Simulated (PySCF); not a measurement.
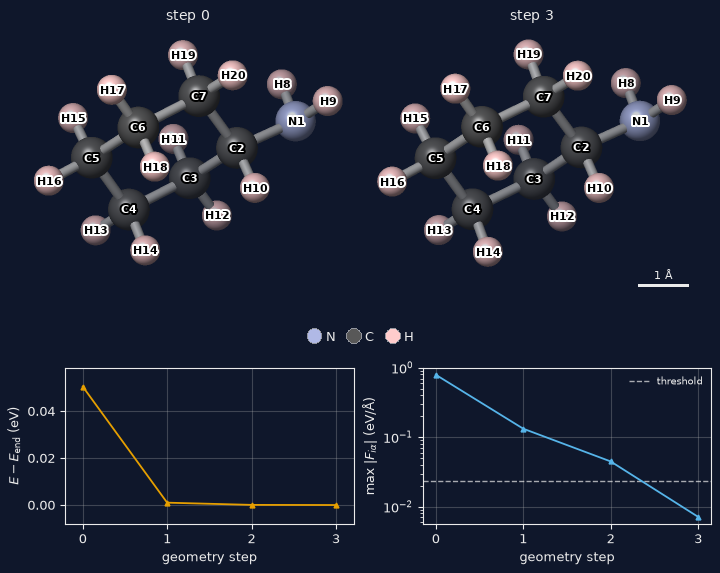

First and last geometry of a relaxation of C6H13N, with the history of the run. A ball-and-stick model, seen from a free direction.

The start comes from GFN2-xTB.

The calculation used PBE0-D3(BJ)/def2-SVP geometry optimisation, gas phase (PySCF). 

### What do the curves and the structures tell?

It converged. Over 3 geometry steps the energy falls by 0.050 eV. Largest force component: 0.79 eV/Å at the start, 0.0071 eV/Å at the end. The atom that moves furthest after the best rigid fit is H14 (0.046 Å). By element the largest moves are H 0.046 Å, C 0.020 Å, N 0.015 Å. Near-neighbour distances that change, for instance: C3–H11 1.093 → 1.107 Å, C3–H12 1.091 → 1.101 Å, C2–H10 1.097 → 1.107 Å, N1–H8 1.016 → 1.020 Å. The run took roughly 50 core-seconds on a shared host.
